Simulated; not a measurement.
Molecular dynamics, with input and output: CH6OSi (part 1 of 4)

- system: CH6OSi
- method: RKS B3LYP-D4/cc-pVDZ

It belongs to a series of runs on one base structure; here: dynamics from the start. Figures and captions count atoms from 1; the log counts them from 0 in places.

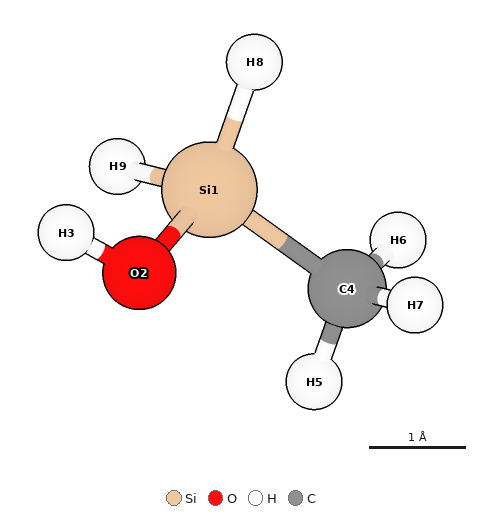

Figure 1. The input geometry (ball-and-stick view, seen at a tilt; atoms are numbered from 1 in the order of the input).

Input:
```yaml
crystal:
  periodic: [false, false, false]
  atoms:
    - { symbol: Si, position_ang: [-0.022656, 0.00843, -0.025506] }
    - { symbol: O, position_ang: [0.021818, -0.269564, 1.645459] }
    - { symbol: H, position_ang: [-0.838944, -0.289526, 2.084406] }
    - { symbol: C, position_ang: [1.759937, 0.0017, -0.605052] }
    - { symbol: H, position_ang: [2.235022, -0.969261, -0.391812] }
    - { symbol: H, position_ang: [1.8126, 0.181305, -1.691723] }
    - { symbol: H, position_ang: [2.337382, 0.790008, -0.096034] }
    - { symbol: H, position_ang: [-0.67553, 1.326555, -0.331068] }
    - { symbol: H, position_ang: [-0.812729, -1.061047, -0.724871] }
basis:
  gaussian: { orbitals: cc-pVDZ }
hamiltonian:
  xc: b3lyp
  dispersion: d4
md:
  timestep: 1.0
  n_steps: 250
  ensemble: nvt_langevin
  temperature: 1500.0
  initial_velocities: maxwell_boltzmann
  seed: 831608
  friction: 0.005
```

Run on 2 threads of Arm Neoverse N1, 24 GiB of memory available, shared host.

Launch command:
```bash
dft run input.yaml --threads 2 --pin off --max-ram 3072MiB --backend cpu --events-out ev --progress --plain --runs-dir out
```

Output:
```
Engine: dft, aarch64-unknown-linux-gnu
Functional definition: B3LYP
  parameter a0 = 0.2
  parameter ax = 0.72
  parameter ac = 0.81
  exchange = (1 - a0 - ax)*slater_x + ax*b88_x + a0*exact_x
  correlation = (1 - ac)*vwn_rpa_c + ac*lyp_c
810 factors; integrals over basis functions are off by at most 3.3e-4 eV
mean field evaluation 1: about -11053.2337 eV, gradient 6.3e1 eV
mean field evaluation 2: about -11042.1450 eV, gradient 9.6e1 eV
mean field evaluation 4: about -11061.1864 eV, gradient 4.4e0 eV
mean field evaluation 8: about -11061.2460 eV, gradient 6.4e-2 eV
mean field -11061.24602560 eV, -406.4932938589 hartree, gradient 1.1e-5 eV, S^2 0.000000; 0 other end points of the search recorded, 0 dependent functions left out
the calculation of the forces begins
reference -11061.24625585 eV, -406.4933023206 hartree; 17, 17 occupied and 59, 59 virtual orbitals, 810 factors
md step     0: t =     0.00 fs  T =  1333.3 K  F+E_penalty+E_count = -11061.45705199 eV  E_kin = 1.551120 eV  (24 SCF iters)
these checks for a lower state are left out or cut short: starts, cluster_reference, orbital_swaps, neighbouring_geometries, increment
810 factors; integrals over basis functions are off by at most 3.7e-4 eV
mean field evaluation 16: about -11061.0992 eV, gradient 3.1e0 eV
mean field -11061.14409390 eV, -406.4895479379 hartree, gradient 5.1e-5 eV, S^2 0.000000; 0 other end points of the search recorded, 0 dependent functions left out
the calculation of the forces begins
reference -11061.14432497 eV, -406.4895564297 hartree; 17, 17 occupied and 59, 59 virtual orbitals, 810 factors
md step     1: t =     1.00 fs  T =  1257.5 K  F+E_penalty+E_count = -11061.35459398 eV  E_kin = 1.462855 eV  (23 SCF iters, 5 dispersion substeps)
[... from here on the SCF iterations and repeated set-up lines of each step are left out, up to the last step ...]
md step     2: t =     2.00 fs  T =  1098.2 K  F+E_penalty+E_count = -11061.17184816 eV  E_kin = 1.277594 eV  (24 SCF iters, 5 dispersion substeps)
md step     3: t =     3.00 fs  T =  1064.1 K  F+E_penalty+E_count = -11061.06083330 eV  E_kin = 1.237962 eV  (24 SCF iters, 5 dispersion substeps)
md step     4: t =     4.00 fs  T =  1110.4 K  F+E_penalty+E_count = -11061.06501579 eV  E_kin = 1.291782 eV  (23 SCF iters, 5 dispersion substeps)
md step     5: t =     5.00 fs  T =  1053.9 K  F+E_penalty+E_count = -11061.08428679 eV  E_kin = 1.226063 eV  (23 SCF iters, 5 dispersion substeps)
md step     6: t =     6.00 fs  T =  1012.2 K  F+E_penalty+E_count = -11061.04603428 eV  E_kin = 1.177516 eV  (24 SCF iters, 5 dispersion substeps)
md step     7: t =     7.00 fs  T =   924.5 K  F+E_penalty+E_count = -11060.96424321 eV  E_kin = 1.075507 eV  (24 SCF iters, 5 dispersion substeps)
md step     8: t =     8.00 fs  T =   787.7 K  F+E_penalty+E_count = -11060.84645832 eV  E_kin = 0.916329 eV  (24 SCF iters, 5 dispersion substeps)
md step     9: t =     9.00 fs  T =   792.2 K  F+E_penalty+E_count = -11060.78512834 eV  E_kin = 0.921543 eV  (24 SCF iters, 5 dispersion substeps)
md step    10: t =    10.00 fs  T =   849.8 K  F+E_penalty+E_count = -11060.83711205 eV  E_kin = 0.988585 eV  (24 SCF iters, 5 dispersion substeps)
md step    11: t =    11.00 fs  T =   899.5 K  F+E_penalty+E_count = -11060.90725872 eV  E_kin = 1.046453 eV  (23 SCF iters, 5 dispersion substeps)
md step    12: t =    12.00 fs  T =   842.6 K  F+E_penalty+E_count = -11060.92350215 eV  E_kin = 0.980264 eV  (24 SCF iters, 5 dispersion substeps)
md step    13: t =    13.00 fs  T =   742.5 K  F+E_penalty+E_count = -11060.91232535 eV  E_kin = 0.863811 eV  (24 SCF iters, 5 dispersion substeps)
md step    14: t =    14.00 fs  T =   725.3 K  F+E_penalty+E_count = -11060.94866146 eV  E_kin = 0.843747 eV  (24 SCF iters, 5 dispersion substeps)
md step    15: t =    15.00 fs  T =   796.7 K  F+E_penalty+E_count = -11061.03966664 eV  E_kin = 0.926885 eV  (23 SCF iters, 5 dispersion substeps)
md step    16: t =    16.00 fs  T =   903.2 K  F+E_penalty+E_count = -11061.13487552 eV  E_kin = 1.050753 eV  (23 SCF iters, 5 dispersion substeps)
md step    17: t =    17.00 fs  T =   897.3 K  F+E_penalty+E_count = -11061.17593724 eV  E_kin = 1.043859 eV  (24 SCF iters, 5 dispersion substeps)
md step    18: t =    18.00 fs  T =   911.1 K  F+E_penalty+E_count = -11061.18865526 eV  E_kin = 1.059937 eV  (24 SCF iters, 5 dispersion substeps)
md step    19: t =    19.00 fs  T =   953.8 K  F+E_penalty+E_count = -11061.21825754 eV  E_kin = 1.109578 eV  (23 SCF iters, 5 dispersion substeps)
md step    20: t =    20.00 fs  T =   973.0 K  F+E_penalty+E_count = -11061.26719062 eV  E_kin = 1.131932 eV  (25 SCF iters, 5 dispersion substeps)
md step    21: t =    21.00 fs  T =   965.9 K  F+E_penalty+E_count = -11061.28740802 eV  E_kin = 1.123727 eV  (24 SCF iters, 5 dispersion substeps)
md step    22: t =    22.00 fs  T =   916.0 K  F+E_penalty+E_count = -11061.24584361 eV  E_kin = 1.065629 eV  (23 SCF iters, 5 dispersion substeps)
md step    23: t =    23.00 fs  T =   852.5 K  F+E_penalty+E_count = -11061.17680879 eV  E_kin = 0.991716 eV  (24 SCF iters, 5 dispersion substeps)
md step    24: t =    24.00 fs  T =   825.7 K  F+E_penalty+E_count = -11061.12039182 eV  E_kin = 0.960616 eV  (24 SCF iters, 5 dispersion substeps)
md step    25: t =    25.00 fs  T =   799.5 K  F+E_penalty+E_count = -11061.06377357 eV  E_kin = 0.930066 eV  (24 SCF iters, 5 dispersion substeps)
md step    26: t =    26.00 fs  T =   760.9 K  F+E_penalty+E_count = -11060.97917304 eV  E_kin = 0.885140 eV  (24 SCF iters, 5 dispersion substeps)
md step    27: t =    27.00 fs  T =   579.0 K  F+E_penalty+E_count = -11060.89416248 eV  E_kin = 0.673598 eV  (24 SCF iters, 5 dispersion substeps)
md step    28: t =    28.00 fs  T =   513.1 K  F+E_penalty+E_count = -11060.85869298 eV  E_kin = 0.596861 eV  (24 SCF iters, 5 dispersion substeps)
md step    29: t =    29.00 fs  T =   517.9 K  F+E_penalty+E_count = -11060.85648938 eV  E_kin = 0.602466 eV  (24 SCF iters, 5 dispersion substeps)
md step    30: t =    30.00 fs  T =   528.0 K  F+E_penalty+E_count = -11060.84707109 eV  E_kin = 0.614230 eV  (23 SCF iters, 5 dispersion substeps)
md step    31: t =    31.00 fs  T =   477.4 K  F+E_penalty+E_count = -11060.81625936 eV  E_kin = 0.555361 eV  (24 SCF iters, 5 dispersion substeps)
md step    32: t =    32.00 fs  T =   500.1 K  F+E_penalty+E_count = -11060.80048630 eV  E_kin = 0.581793 eV  (24 SCF iters, 5 dispersion substeps)
md step    33: t =    33.00 fs  T =   510.4 K  F+E_penalty+E_count = -11060.82618777 eV  E_kin = 0.593823 eV  (24 SCF iters, 5 dispersion substeps)
md step    34: t =    34.00 fs  T =   586.7 K  F+E_penalty+E_count = -11060.87021721 eV  E_kin = 0.682538 eV  (24 SCF iters, 5 dispersion substeps)
md step    35: t =    35.00 fs  T =   696.3 K  F+E_penalty+E_count = -11060.89665667 eV  E_kin = 0.810090 eV  (24 SCF iters, 5 dispersion substeps)
md step    36: t =    36.00 fs  T =   706.4 K  F+E_penalty+E_count = -11060.91730633 eV  E_kin = 0.821731 eV  (24 SCF iters, 5 dispersion substeps)
md step    37: t =    37.00 fs  T =   653.2 K  F+E_penalty+E_count = -11060.96776846 eV  E_kin = 0.759906 eV  (24 SCF iters, 5 dispersion substeps)
md step    38: t =    38.00 fs  T =   717.8 K  F+E_penalty+E_count = -11061.05216552 eV  E_kin = 0.835060 eV  (23 SCF iters, 5 dispersion substeps)
md step    39: t =    39.00 fs  T =   848.7 K  F+E_penalty+E_count = -11061.14189160 eV  E_kin = 0.987273 eV  (24 SCF iters, 5 dispersion substeps)
md step    40: t =    40.00 fs  T =   831.5 K  F+E_penalty+E_count = -11061.17556845 eV  E_kin = 0.967328 eV  (24 SCF iters, 5 dispersion substeps)
md step    41: t =    41.00 fs  T =   849.4 K  F+E_penalty+E_count = -11061.13504254 eV  E_kin = 0.988122 eV  (25 SCF iters, 5 dispersion substeps)
md step    42: t =    42.00 fs  T =   792.1 K  F+E_penalty+E_count = -11061.06185496 eV  E_kin = 0.921499 eV  (24 SCF iters, 5 dispersion substeps)
md step    43: t =    43.00 fs  T =   739.5 K  F+E_penalty+E_count = -11061.01189781 eV  E_kin = 0.860261 eV  (24 SCF iters, 5 dispersion substeps)
md step    44: t =    44.00 fs  T =   718.2 K  F+E_penalty+E_count = -11061.02220910 eV  E_kin = 0.835456 eV  (24 SCF iters, 5 dispersion substeps)
md step    45: t =    45.00 fs  T =   644.1 K  F+E_penalty+E_count = -11061.04137177 eV  E_kin = 0.749289 eV  (24 SCF iters, 5 dispersion substeps)
md step    46: t =    46.00 fs  T =   652.7 K  F+E_penalty+E_count = -11061.00509797 eV  E_kin = 0.759337 eV  (24 SCF iters, 5 dispersion substeps)
md step    47: t =    47.00 fs  T =   573.1 K  F+E_penalty+E_count = -11060.90875157 eV  E_kin = 0.666728 eV  (24 SCF iters, 5 dispersion substeps)
md step    48: t =    48.00 fs  T =   490.7 K  F+E_penalty+E_count = -11060.81244041 eV  E_kin = 0.570901 eV  (24 SCF iters, 5 dispersion substeps)
md step    49: t =    49.00 fs  T =   507.7 K  F+E_penalty+E_count = -11060.77624796 eV  E_kin = 0.590610 eV  (24 SCF iters, 5 dispersion substeps)
md step    50: t =    50.00 fs  T =   502.7 K  F+E_penalty+E_count = -11060.78565111 eV  E_kin = 0.584864 eV  (24 SCF iters, 5 dispersion substeps)
md step    51: t =    51.00 fs  T =   592.4 K  F+E_penalty+E_count = -11060.80556040 eV  E_kin = 0.689135 eV  (23 SCF iters, 5 dispersion substeps)
md step    52: t =    52.00 fs  T =   583.8 K  F+E_penalty+E_count = -11060.82912523 eV  E_kin = 0.679208 eV  (23 SCF iters, 5 dispersion substeps)
md step    53: t =    53.00 fs  T =   673.4 K  F+E_penalty+E_count = -11060.85536116 eV  E_kin = 0.783342 eV  (23 SCF iters, 5 dispersion substeps)
md step    54: t =    54.00 fs  T =   775.6 K  F+E_penalty+E_count = -11060.91069924 eV  E_kin = 0.902271 eV  (24 SCF iters, 5 dispersion substeps)
md step    55: t =    55.00 fs  T =   830.0 K  F+E_penalty+E_count = -11060.99164005 eV  E_kin = 0.965591 eV  (24 SCF iters, 5 dispersion substeps)
md step    56: t =    56.00 fs  T =   884.0 K  F+E_penalty+E_count = -11061.05291070 eV  E_kin = 1.028419 eV  (24 SCF iters, 5 dispersion substeps)
md step    57: t =    57.00 fs  T =   882.3 K  F+E_penalty+E_count = -11061.05935106 eV  E_kin = 1.026470 eV  (24 SCF iters, 5 dispersion substeps)
md step    58: t =    58.00 fs  T =   819.9 K  F+E_penalty+E_count = -11061.00933073 eV  E_kin = 0.953784 eV  (24 SCF iters, 5 dispersion substeps)
md step    59: t =    59.00 fs  T =   782.9 K  F+E_penalty+E_count = -11060.95448287 eV  E_kin = 0.910733 eV  (24 SCF iters, 5 dispersion substeps)
md step    60: t =    60.00 fs  T =   793.4 K  F+E_penalty+E_count = -11060.94821113 eV  E_kin = 0.922985 eV  (24 SCF iters, 5 dispersion substeps)
md step    61: t =    61.00 fs  T =   857.3 K  F+E_penalty+E_count = -11060.98207347 eV  E_kin = 0.997334 eV  (24 SCF iters, 5 dispersion substeps)
md step    62: t =    62.00 fs  T =   795.5 K  F+E_penalty+E_count = -11061.02091611 eV  E_kin = 0.925418 eV  (25 SCF iters, 5 dispersion substeps)
md step    63: t =    63.00 fs  T =   823.0 K  F+E_penalty+E_count = -11061.00475707 eV  E_kin = 0.957481 eV  (24 SCF iters, 5 dispersion substeps)
md step    64: t =    64.00 fs  T =   718.0 K  F+E_penalty+E_count = -11060.94608594 eV  E_kin = 0.835264 eV  (23 SCF iters, 5 dispersion substeps)
md step    65: t =    65.00 fs  T =   687.4 K  F+E_penalty+E_count = -11060.92040910 eV  E_kin = 0.799697 eV  (24 SCF iters, 5 dispersion substeps)
md step    66: t =    66.00 fs  T =   648.9 K  F+E_penalty+E_count = -11060.94399880 eV  E_kin = 0.754849 eV  (24 SCF iters, 5 dispersion substeps)
md step    67: t =    67.00 fs  T =   723.5 K  F+E_penalty+E_count = -11060.96778172 eV  E_kin = 0.841677 eV  (24 SCF iters, 5 dispersion substeps)
md step    68: t =    68.00 fs  T =   701.5 K  F+E_penalty+E_count = -11060.95399256 eV  E_kin = 0.816090 eV  (24 SCF iters, 5 dispersion substeps)
md step    69: t =    69.00 fs  T =   690.5 K  F+E_penalty+E_count = -11060.92301747 eV  E_kin = 0.803244 eV  (24 SCF iters, 5 dispersion substeps)
md step    70: t =    70.00 fs  T =   667.6 K  F+E_penalty+E_count = -11060.90012372 eV  E_kin = 0.776638 eV  (24 SCF iters, 5 dispersion substeps)
md step    71: t =    71.00 fs  T =   685.9 K  F+E_penalty+E_count = -11060.90508633 eV  E_kin = 0.797934 eV  (24 SCF iters, 5 dispersion substeps)
md step    72: t =    72.00 fs  T =   784.1 K  F+E_penalty+E_count = -11060.94491491 eV  E_kin = 0.912187 eV  (24 SCF iters, 5 dispersion substeps)
md step    73: t =    73.00 fs  T =   828.5 K  F+E_penalty+E_count = -11060.97523599 eV  E_kin = 0.963804 eV  (24 SCF iters, 5 dispersion substeps)
md step    74: t =    74.00 fs  T =   795.1 K  F+E_penalty+E_count = -11060.95010943 eV  E_kin = 0.924977 eV  (24 SCF iters, 5 dispersion substeps)
md step    75: t =    75.00 fs  T =   726.1 K  F+E_penalty+E_count = -11060.90579660 eV  E_kin = 0.844758 eV  (24 SCF iters, 5 dispersion substeps)
md step    76: t =    76.00 fs  T =   728.1 K  F+E_penalty+E_count = -11060.92323252 eV  E_kin = 0.847039 eV  (24 SCF iters, 5 dispersion substeps)
md step    77: t =    77.00 fs  T =   812.8 K  F+E_penalty+E_count = -11060.99392733 eV  E_kin = 0.945507 eV  (24 SCF iters, 5 dispersion substeps)
md step    78: t =    78.00 fs  T =   832.1 K  F+E_penalty+E_count = -11061.03863377 eV  E_kin = 0.967975 eV  (24 SCF iters, 5 dispersion substeps)
md step    79: t =    79.00 fs  T =   855.2 K  F+E_penalty+E_count = -11061.02363586 eV  E_kin = 0.994930 eV  (24 SCF iters, 5 dispersion substeps)
md step    80: t =    80.00 fs  T =   860.4 K  F+E_penalty+E_count = -11060.99688985 eV  E_kin = 1.000974 eV  (23 SCF iters, 5 dispersion substeps)
md step    81: t =    81.00 fs  T =   882.3 K  F+E_penalty+E_count = -11060.98996678 eV  E_kin = 1.026453 eV  (24 SCF iters, 5 dispersion substeps)
md step    82: t =    82.00 fs  T =   903.5 K  F+E_penalty+E_count = -11060.96852578 eV  E_kin = 1.051065 eV  (24 SCF iters, 5 dispersion substeps)
md step    83: t =    83.00 fs  T =   929.0 K  F+E_penalty+E_count = -11060.93292599 eV  E_kin = 1.080723 eV  (25 SCF iters, 5 dispersion substeps)
md step    84: t =    84.00 fs  T =   910.9 K  F+E_penalty+E_count = -11060.92903085 eV  E_kin = 1.059642 eV  (24 SCF iters, 5 dispersion substeps)
md step    85: t =    85.00 fs  T =   924.9 K  F+E_penalty+E_count = -11060.93658990 eV  E_kin = 1.076018 eV  (23 SCF iters, 5 dispersion substeps)
md step    86: t =    86.00 fs  T =   843.1 K  F+E_penalty+E_count = -11060.90570059 eV  E_kin = 0.980767 eV  (24 SCF iters, 5 dispersion substeps)
md step    87: t =    87.00 fs  T =   772.2 K  F+E_penalty+E_count = -11060.87034997 eV  E_kin = 0.898317 eV  (23 SCF iters, 5 dispersion substeps)
md step    88: t =    88.00 fs  T =   831.0 K  F+E_penalty+E_count = -11060.83600660 eV  E_kin = 0.966709 eV  (24 SCF iters, 5 dispersion substeps)
md step    89: t =    89.00 fs  T =   764.4 K  F+E_penalty+E_count = -11060.82434407 eV  E_kin = 0.889224 eV  (24 SCF iters, 5 dispersion substeps)
md step    90: t =    90.00 fs  T =   823.4 K  F+E_penalty+E_count = -11060.85289542 eV  E_kin = 0.957838 eV  (24 SCF iters, 5 dispersion substeps)
md step    91: t =    91.00 fs  T =   791.9 K  F+E_penalty+E_count = -11060.85662746 eV  E_kin = 0.921298 eV  (23 SCF iters, 5 dispersion substeps)
md step    92: t =    92.00 fs  T =   679.6 K  F+E_penalty+E_count = -11060.80342511 eV  E_kin = 0.790581 eV  (24 SCF iters, 5 dispersion substeps)
md step    93: t =    93.00 fs  T =   711.3 K  F+E_penalty+E_count = -11060.74064349 eV  E_kin = 0.827431 eV  (24 SCF iters, 5 dispersion substeps)
md step    94: t =    94.00 fs  T =   730.3 K  F+E_penalty+E_count = -11060.73308830 eV  E_kin = 0.849585 eV  (24 SCF iters, 5 dispersion substeps)
md step    95: t =    95.00 fs  T =   747.7 K  F+E_penalty+E_count = -11060.77254205 eV  E_kin = 0.869791 eV  (24 SCF iters, 5 dispersion substeps)
md step    96: t =    96.00 fs  T =   743.8 K  F+E_penalty+E_count = -11060.77684726 eV  E_kin = 0.865275 eV  (24 SCF iters, 5 dispersion substeps)
md step    97: t =    97.00 fs  T =   631.8 K  F+E_penalty+E_count = -11060.72775991 eV  E_kin = 0.734945 eV  (24 SCF iters, 5 dispersion substeps)
md step    98: t =    98.00 fs  T =   715.3 K  F+E_penalty+E_count = -11060.68678928 eV  E_kin = 0.832177 eV  (24 SCF iters, 5 dispersion substeps)
md step    99: t =    99.00 fs  T =   712.5 K  F+E_penalty+E_count = -11060.68754973 eV  E_kin = 0.828905 eV  (24 SCF iters, 5 dispersion substeps)
md step   100: t =   100.00 fs  T =   829.1 K  F+E_penalty+E_count = -11060.73671536 eV  E_kin = 0.964493 eV  (24 SCF iters, 5 dispersion substeps)
md step   101: t =   101.00 fs  T =   959.2 K  F+E_penalty+E_count = -11060.81264653 eV  E_kin = 1.115909 eV  (24 SCF iters, 5 dispersion substeps)
md step   102: t =   102.00 fs  T =  1042.0 K  F+E_penalty+E_count = -11060.87560376 eV  E_kin = 1.212232 eV  (23 SCF iters, 5 dispersion substeps)
md step   103: t =   103.00 fs  T =  1071.6 K  F+E_penalty+E_count = -11060.91105530 eV  E_kin = 1.246602 eV  (24 SCF iters, 5 dispersion substeps)
md step   104: t =   104.00 fs  T =   989.2 K  F+E_penalty+E_count = -11060.90952534 eV  E_kin = 1.150807 eV  (24 SCF iters, 5 dispersion substeps)
md step   105: t =   105.00 fs  T =   993.1 K  F+E_penalty+E_count = -11060.89506680 eV  E_kin = 1.155341 eV  (24 SCF iters, 5 dispersion substeps)
md step   106: t =   106.00 fs  T =   935.3 K  F+E_penalty+E_count = -11060.88008019 eV  E_kin = 1.088104 eV  (24 SCF iters, 5 dispersion substeps)
md step   107: t =   107.00 fs  T =   926.3 K  F+E_penalty+E_count = -11060.82928741 eV  E_kin = 1.077638 eV  (24 SCF iters, 5 dispersion substeps)
md step   108: t =   108.00 fs  T =   799.0 K  F+E_penalty+E_count = -11060.74087354 eV  E_kin = 0.929464 eV  (24 SCF iters, 5 dispersion substeps)
md step   109: t =   109.00 fs  T =   753.8 K  F+E_penalty+E_count = -11060.66997227 eV  E_kin = 0.876969 eV  (23 SCF iters, 5 dispersion substeps)
md step   110: t =   110.00 fs  T =   704.5 K  F+E_penalty+E_count = -11060.62235195 eV  E_kin = 0.819584 eV  (24 SCF iters, 5 dispersion substeps)
md step   111: t =   111.00 fs  T =   752.5 K  F+E_penalty+E_count = -11060.57323822 eV  E_kin = 0.875356 eV  (24 SCF iters, 5 dispersion substeps)
md step   112: t =   112.00 fs  T =   715.9 K  F+E_penalty+E_count = -11060.52877282 eV  E_kin = 0.832848 eV  (24 SCF iters, 5 dispersion substeps)
md step   113: t =   113.00 fs  T =   644.0 K  F+E_penalty+E_count = -11060.51312066 eV  E_kin = 0.749246 eV  (24 SCF iters, 5 dispersion substeps)
md step   114: t =   114.00 fs  T =   628.1 K  F+E_penalty+E_count = -11060.52747870 eV  E_kin = 0.730700 eV  (24 SCF iters, 5 dispersion substeps)
md step   115: t =   115.00 fs  T =   722.3 K  F+E_penalty+E_count = -11060.57771682 eV  E_kin = 0.840309 eV  (24 SCF iters, 5 dispersion substeps)
md step   116: t =   116.00 fs  T =   822.8 K  F+E_penalty+E_count = -11060.64156947 eV  E_kin = 0.957167 eV  (24 SCF iters, 5 dispersion substeps)
md step   117: t =   117.00 fs  T =   834.4 K  F+E_penalty+E_count = -11060.66234262 eV  E_kin = 0.970679 eV  (24 SCF iters, 5 dispersion substeps)
md step   118: t =   118.00 fs  T =   822.6 K  F+E_penalty+E_count = -11060.62085200 eV  E_kin = 0.956912 eV  (23 SCF iters, 5 dispersion substeps)
md step   119: t =   119.00 fs  T =   813.5 K  F+E_penalty+E_count = -11060.62312131 eV  E_kin = 0.946323 eV  (24 SCF iters, 5 dispersion substeps)
md step   120: t =   120.00 fs  T =   907.2 K  F+E_penalty+E_count = -11060.70373254 eV  E_kin = 1.055404 eV  (24 SCF iters, 5 dispersion substeps)
md step   121: t =   121.00 fs  T =   963.6 K  F+E_penalty+E_count = -11060.79184048 eV  E_kin = 1.120960 eV  (24 SCF iters, 5 dispersion substeps)
```

The B3LYP-D4/cc-pVDZ dynamics run behind this (9 atoms in its input) took 8.4 min on 2 threads of Arm Neoverse N1. The machine was shared, and the program was a development build.
